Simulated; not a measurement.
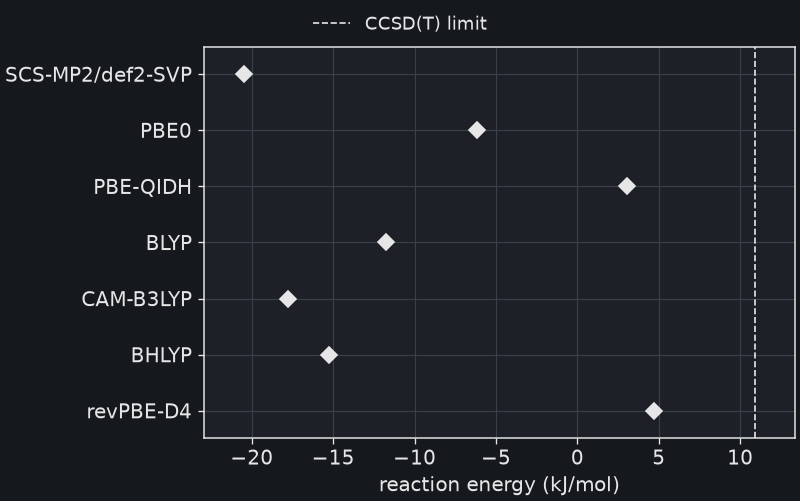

Electronic reaction energy of CH₂BrClOSi (ClC1(Br)O[SiH2]1) + HF (F) → CH₂ClFOSi (FC1(Cl)O[SiH2]1) + HBr (Br) (SMILES in brackets) at several levels (functionals in def2-TZVPP unless a basis is named), isolated molecules at PBE0-D4 triple-zeta geometries, minima by their frequencies, no zero-point or thermal terms. The line is frozen-core CCSD(T) at the basis limit (MP2 extrapolated from triple and quadruple zeta, plus CCSD(T) less MP2 in a smaller set). PBE-QIDH holds a correlation term that converges slowly with the basis, so part of the distance to the limit is basis error. No dispersion term is added to PBE0, PBE-QIDH, BLYP, CAM-B3LYP and BHLYP. The distance of SCS-MP2/def2-SVP to the limit includes basis error. The limit lies 7.0 kJ/mol from CCSD(T)/def2-TZVPP, so the line itself is uncertain by a part of that.

What do zero-point energy and temperature add?

Zero-point change −3.2 kJ/mol; at 298.15 K and 1 bar the CCSD(T) limit plus thermal terms gives an enthalpy of reaction of 6.0 and a free energy of 5.8 kJ/mol (harmonic PBE0-D4 modes, ideal gas).

Which level comes closest to the line (CCSD(T) limit), and which misses most?

Closest revPBE-D4 (4.7 kJ/mol), against 10.9 kJ/mol; farthest SCS-MP2/def2-SVP (−20.5 kJ/mol).

Caveats: no scalar relativity up to krypton; outer-core shells are correlated without core-valence functions, which makes the correlated values less sure.
